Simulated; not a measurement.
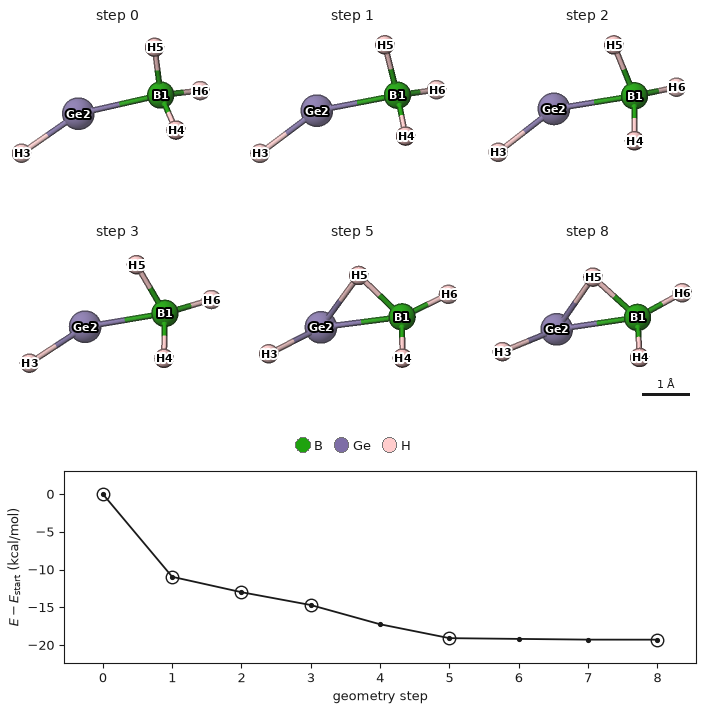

Frames of a relaxation of BGeH$_{4}$ (multiplicity 2), marked on the history of the run. The picture is a ball-and-stick view, seen from a free direction.

The calculation used UKS PBE-D4/def2-SVP. (force threshold 0.03 eV/Å; at most 250 steps)

**What happens along the run?**

After 8 geometry steps the energy has fallen by 19.3 kcal/mol. The largest force component goes from 1.8 to 0.0082 eV/Å. The largest move after the best rigid fit is that of H5, 0.81 Å. By element the largest moves are H 0.81 Å, Ge 0.28 Å, B 0.22 Å. Near-neighbour distances that change, for instance: Ge2–H5 2.597 → 1.896 Å, B1–H5 1.150 → 1.320 Å, Ge2–H3 1.510 → 1.597 Å, B1–H4 1.150 → 1.220 Å. Bond angles that change, for instance: Ge2–B1–H5 105.9° → 64.7°, B1–Ge2–H3 137.4° → 110.4°, H4–B1–H6 108.2° → 125.3°. The run took 10 s on 2 threads of Arm Neoverse V2, with other jobs on the host. From step 0 to 1: H4 moves most (0.18 Å), energy −11.0 kcal/mol. From step 1 to 2: H4 moves most (0.17 Å), energy −2.04 kcal/mol. From step 2 to 3: H3 moves most (0.20 Å), energy −1.70 kcal/mol. From step 3 to 5: H5 moves most (0.39 Å), energy −4.39 kcal/mol. From step 5 to 8: H3 moves most (0.07 Å), energy −0.20 kcal/mol.
